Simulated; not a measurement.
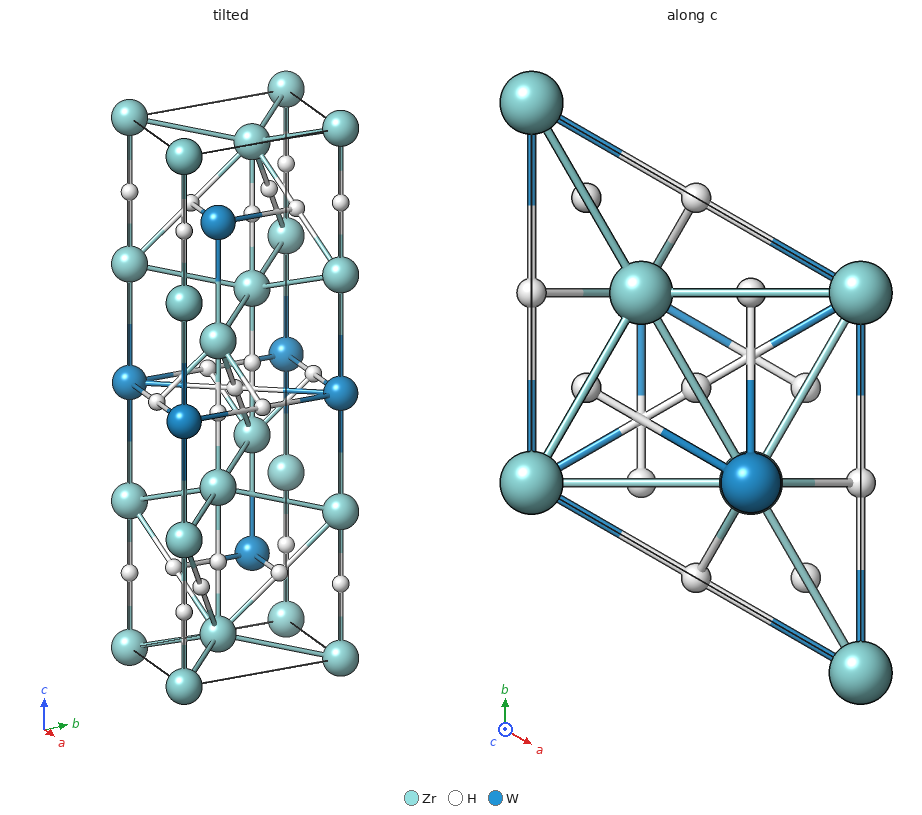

A ball-and-stick rendering, viewed slightly off an axis and along the c axis. One conventional unit cell is framed, with atoms on its boundary repeated. Cell: a = 5.20 Å, b = 5.20 Å, c = 12.80 Å, α = 90.00°, β = 90.00°, γ = 120.00°.

The initial geometry was a random cell made by a generator, so it need not be a real form of the compound. Earlier steps of the study, as a rule a relaxation of our own, may have changed the cell and positions, so they can lie some per cent off the listed ones. It went into a calculation with the program.

**What can be read from this drawing?**

The solid is Zr₃H₅W. Space group: R-3m (No. 166). Lattice: rhombohedral (trigonal R). There are 27 atoms in the cell: 9 Zr, 15 H, 3 W. Within bonding distance, the neighbour counts come to Zr 8, H 2 to 4 (mean 3.2) and W 8. Not all metal-metal contacts are counted.

Theory: DFT PBE, scalar-relativistic, plane waves, PAW. Numerical settings: plane waves up to 420 eV, k-points about 0.12 Å⁻¹ apart, Gaussian smearing of 0.1 eV, no spin polarisation.

**What does the calculation say: metal or gapped?**

A metal: bands cross the Fermi level.

**List the Bader charges.**

Zr +0.88 e; H -0.40 e; W -0.64 e.

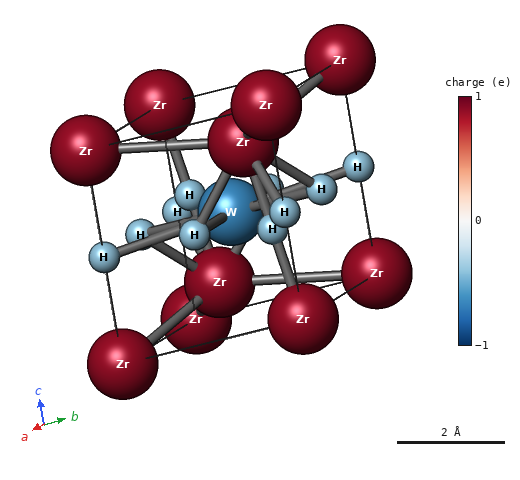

The atoms coloured by those charges. The run's cell of 9 atoms is drawn in a reduced setting, so axes and origin can differ from the first picture.

**Do the forces and the stress vanish for this geometry?**

Yes. All forces vanish to within 0.01 eV/Å. The pressure is 0.0 GPa, close to zero.

Run time: the PBE single point behind this (9 atoms in its input) needed 3.4 min on one thread of Intel Xeon at 2.7 GHz, with a peak memory of 1.2 GiB. Launch command: `dft run input.yaml --threads 1 --pin off --max-ram 2560MiB --backend cpu --events-out ev --progress --plain --runs-dir out`. The host was shared with other jobs. The program was a development build.
